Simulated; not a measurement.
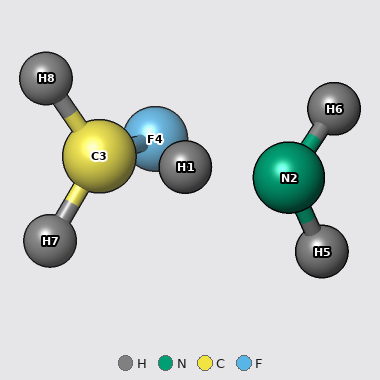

The system is the reacting system CH₅FN (fragments H₃N + CH₂F where the first distance is long, CH₃F + H₂N where the second is long), spin multiplicity 2; the picture shows the reference structure. Coordinates scanned: (1) distance H1–C3 (bond that forms); (2) distance H1–N2 (bond that breaks). Relaxed at each point: all other coordinates. The grid has 10 × 10 points. Points are written as (first, second). Energies: kcal/mol, counted from the lowest grid point. Energies and slopes of some neighbouring points disagree (a jump in structure or state, or too coarse a mesh). In part of the range the unrestricted reference is strongly spin-contaminated. Computed with UKS BHLYP-D4/def2-SVP.

Its coordinates:

| atom | x (Å) | y (Å) | z (Å) |
| --- | --- | --- | --- |
| H | -0.4001 | -0.2583 | 0.0277 |
| N | -0.5558 | -1.1678 | 0.9998 |
| C | 0.1087 | 0.7395 | -0.8027 |
| F | 1.2435 | 1.2149 | -0.2667 |
| H | 0.2972 | -1.7052 | 0.8417 |
| H | -0.3100 | -0.5738 | 1.7925 |
| H | 0.2899 | 0.2509 | -1.7615 |
| H | -0.6735 | 1.4999 | -0.8309 |

Range: distance H1–C3 (bond that forms) from 0.963 to 2.763 Å; distance H1–N2 (bond that breaks) from 0.918 to 2.718 Å.

What will the energy surface look like?

Answer. The lowest grid point is at (2.763 Å, 1.033 Å). It lies in a valley that leaves the map towards separated partners. Some other grid points that lie below all their computed neighbours, which need not make them true minima: (1.078 Å, 2.472 Å) (1.1 kcal/mol higher). The highest grid point, (0.963 Å, 0.918 Å), lies 120 kcal/mol above the lowest.

| second ↓, first → | 0.963 | 1.078 | 1.238 | 1.419 | 1.616 | 1.826 | 2.047 | 2.278 | 2.517 | 2.763 |
| --- | --- | --- | --- | --- | --- | --- | --- | --- | --- | --- |
| 2.718 | 10 | 1 | 8 | 25 | 48 | 70 | 87 | 97 | 102 | 102 |
| 2.472 | 10 | 1 | 8 | 26 | 48 | 69 | 85 | 93 | 98 | 101 |
| 2.233 | 10 | 2 | 8 | 26 | 48 | 68 | 83 | 91 | 96 | 98 |
| 2.002 | 13 | 4 | 9 | 26 | 47 | 66 | 79 | 86 | 90 | 92 |
| 1.781 | 16 | 6 | 11 | 26 | 45 | 60 | 70 | 76 | 79 | 81 |
| 1.571 | 23 | 11 | 13 | 25 | 39 | 49 | 55 | 58 | 59 | 59 |
| 1.374 | 35 | 20 | 16 | 22 | 28 | 32 | 33 | 34 | 34 | 34 |
| 1.193 | 54 | 32 | 21 | 17 | 15 | 14 | 13 | 12 | 11 | 11 |
| 1.033 | 83 | 53 | 31 | 17 | 9 | 5 | 2 | 1 | 0 | 0 |
| 0.918 | 120 | 82 | 50 | 30 | 18 | 12 | 8 | 7 | 6 | 6 |

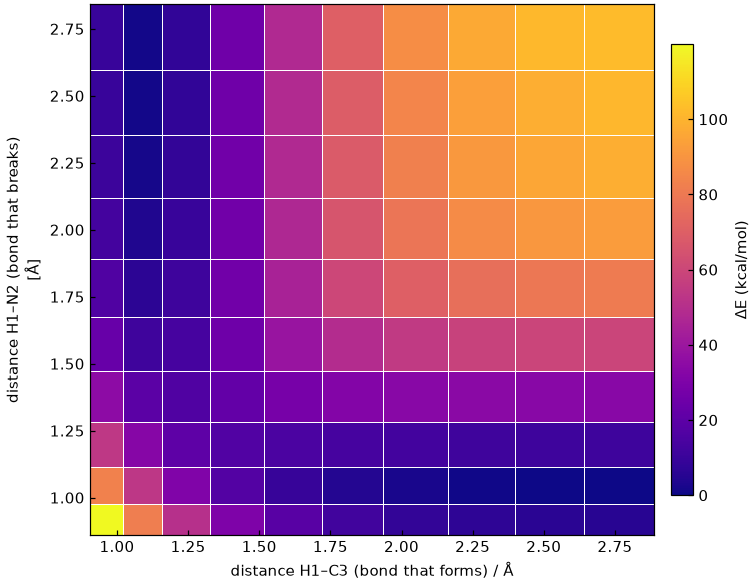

In the figure: one coloured cell a grid point.

Each point was launched as `dft run input.yaml --threads 1 --pin off --max-ram 2560MiB --backend cpu --events-out ev --progress --plain --runs-dir out`. The whole map (100 points run) took 19 min on 1 thread of AMD EPYC 9R45 96-Core Processor (Zen 5), on a shared host.
